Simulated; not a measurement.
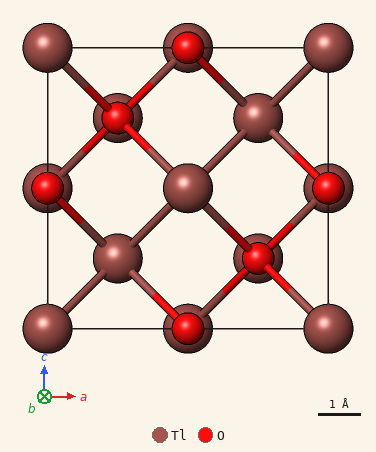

This is the input geometry for a relaxation of solid TlO (a generated structure, set up in Fd-3m) (coarse preliminary run). Style: ball-and-stick. Shown: the conventional cell (4 times the calculation's cell), along the b axis. Lengths and directions refer to the drawn axes.

All numbers below come from an electronic-structure code, DFT PBE, scalar-relativistic, plane waves, PAW.

The input:
```yaml
crystal:
  lattice:
    - [0.0, 3.35364224, 3.35364224]
    - [3.35364224, 0.0, 3.35364224]
    - [3.35364224, 3.35364224, 0.0]
  atoms:
    - { symbol: Tl, position: [0.0, 0.0, 0.0] }
    - { symbol: Tl, position: [0.25, 0.25, 0.25] }
    - { symbol: O, position: [0.75, 0.75, 0.75] }
    - { symbol: O, position: [0.5, 0.5, 0.5] }
basis:
  ecutwfc: 420
kpoints:
  mp_grid: { grid: [4, 4, 4] }
hamiltonian:
  xc: pbe
scf:
  occupations: { method: gaussian, width: 0.1 }
  lower_state_search: "off"
output:
  forces: true
  stress: true
  eigenvalues: true
relax:
  adjacent_minimum: "off"
  f_tol: 0.04
  max_steps: 70
  cell: { stress_tol: 0.4 }
```

Launched with:
```bash
dft run input.yaml --threads 1 --pin off --max-ram 2048MiB --backend cpu --events-out ev --progress --plain --runs-dir out
```

Question: Predict the outcome.

Answer: The energy falls by 7.9 meV per atom in 2 accepted moves (3 points after the start). All forces vanish by symmetry, so only the cell relaxes. Pressure: −2.31 GPa at the start and −0.32 GPa at the end. At 1 point the geometry stayed and the basis and grid were re-selected for the new cell (energy shift of 1.6 meV per atom at most each time). The atoms keep their places relative to the cell (all moves are under 0.005 Å). The drawn cell changes as follows: a = b = c 6.707 → 6.597 Å (−1.6 %); the volume changes by −4.8 %. Among the contacts that change: Tl1–O3 2.904 → 2.857 Å, Tl1–Tl2 2.904 → 2.857 Å. The space group stays Fd-3m (No. 227).

Step by step:

```csv
step,"E − E(0), meV/atom","pressure, GPa","volume, Å³/atom",note
0,0.00,-2.31,18.859,
1,-8.38,1.61,17.361,
2,-9.49,-0.18,17.946,
3,-7.89,-0.32,17.946,"same geometry, new basis"
```

Final geometry:

```
CELL_PARAMETERS angstrom
0.00000 3.29863 3.29863
3.29863 0.00000 3.29863
3.29863 3.29863 0.00000
ATOMIC_POSITIONS crystal
Tl 0.00000 0.00000 0.00000
Tl 0.25000 0.25000 0.25000
O 0.75000 0.75000 0.75000
O 0.50000 0.50000 0.50000
```

The end point in the same view:

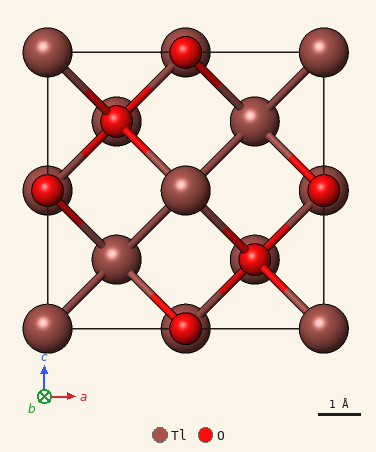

Timing: the PBE cell relaxation behind this (4 atoms in its input) took 4.3 s of wall time on one thread of Arm Neoverse V1, with a peak memory of 0.3 GiB. The host was shared with other jobs. The program was a development build.
